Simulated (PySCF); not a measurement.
## Electronic structure of C7H16NOP (SMILES CN(C)CP1CCOCC1) in real space

```yaml
atoms:
  - { symbol: C, position_ang: [2.9470, 0.7196, 0.8068] }
  - { symbol: N, position_ang: [2.1580, -0.3337, 0.2188] }
  - { symbol: C, position_ang: [2.9691, -1.3974, -0.3148] }
  - { symbol: C, position_ang: [1.1712, 0.1480, -0.7162] }
  - { symbol: P, position_ang: [-0.2008, 1.0538, 0.1675] }
  - { symbol: C, position_ang: [-0.9988, -0.3869, 1.0275] }
  - { symbol: C, position_ang: [-2.4705, -0.0912, 1.2856] }
  - { symbol: O, position_ang: [-3.2030, 0.0935, 0.1024] }
  - { symbol: C, position_ang: [-2.8525, 1.2417, -0.6209] }
  - { symbol: C, position_ang: [-1.4461, 1.1675, -1.2093] }
  - { symbol: H, position_ang: [2.2891, 1.4805, 1.2531] }
  - { symbol: H, position_ang: [3.5881, 0.3117, 1.6034] }
  - { symbol: H, position_ang: [3.6044, 1.2335, 0.0682] }
  - { symbol: H, position_ang: [3.6090, -1.0791, -1.1697] }
  - { symbol: H, position_ang: [2.3314, -2.2253, -0.6608] }
  - { symbol: H, position_ang: [3.6340, -1.7907, 0.4699] }
  - { symbol: H, position_ang: [0.7264, -0.7139, -1.2415] }
  - { symbol: H, position_ang: [1.5966, 0.8198, -1.4996] }
  - { symbol: H, position_ang: [-0.4684, -0.5704, 1.9743] }
  - { symbol: H, position_ang: [-0.9100, -1.2984, 0.4117] }
  - { symbol: H, position_ang: [-2.9432, -0.9362, 1.8095] }
  - { symbol: H, position_ang: [-2.5687, 0.8005, 1.9401] }
  - { symbol: H, position_ang: [-2.9435, 2.1439, 0.0203] }
  - { symbol: H, position_ang: [-3.5954, 1.3364, -1.4278] }
  - { symbol: H, position_ang: [-1.2449, 2.0673, -1.8128] }
  - { symbol: H, position_ang: [-1.3805, 0.2882, -1.8737] }
```

Geometry: PBE0-D3(BJ)/def2-SVP.

Method: PBE0/pcSseg-1, SCF density, gas phase, non-relativistic in PySCF 2.14.0.

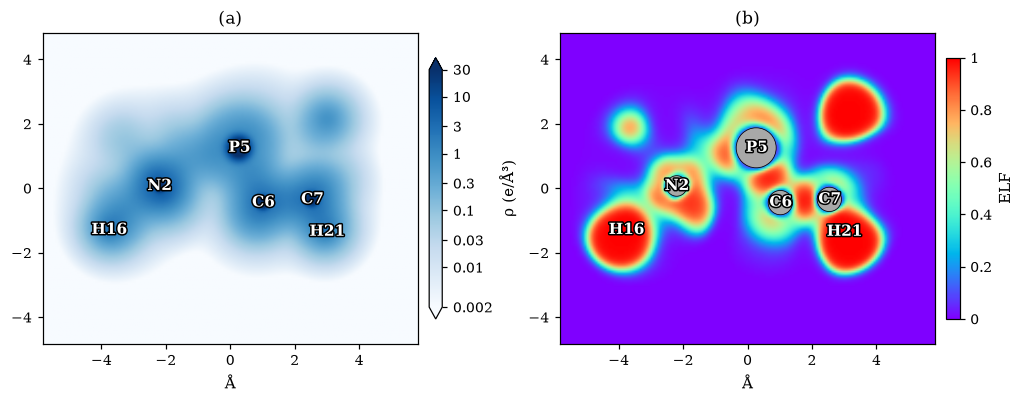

Figure 1. (a) total electron density; (b) electron localisation function on the plane of atoms C6, C7 and H21. Grey discs cover the atomic cores in the ELF map.

### What does the map show?

The section cuts through N, P, C and H sites.
C–C (1.52 Å): the density is about 1.7 e/Å³ at the midpoint; the ELF peaks at about 0.95 between the atoms, as expected for a covalent bond.
C–P (1.86 Å): ρ is about 1.1 e/Å³ halfway; the ELF peaks at about 0.95 between the atoms: a covalent bond.
C–H (1.10 Å): ρ at the midpoint is about 2 e/Å³; the ELF climbs to about 1 towards the hydrogen, as it does in any bond to H (a covalent bond by its length).
The ELF also peaks beside N2, away from the bonds: lone-pair regions.

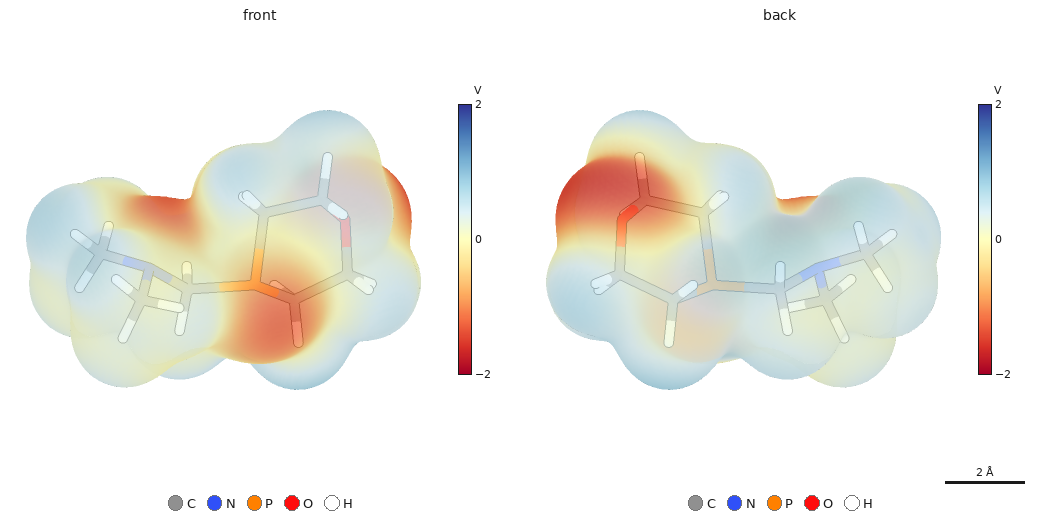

Figure 2. The molecular electrostatic potential painted on the density surface at 0.002 e/bohr³, seen from the front and from behind; the colour scale runs from red (negative) to blue (positive).

### Describe the electrostatic potential map.

The most negative region (about −1.6 V) lies over O8, the most positive (about +0.8 V) over H15, H17 and H25. O8 is a likely acceptor of a hydrogen bond.

### What dipole moment does the calculation give?

Its dipole moment is 1.38 D.

Cost: the PBE0/pcSseg-1 NMR shielding run behind this (26 atoms in its input) took 64 s (wall time) on one thread of Arm Neoverse V2, with a peak memory of 1.3 GiB. The host was shared, so the time is rough.
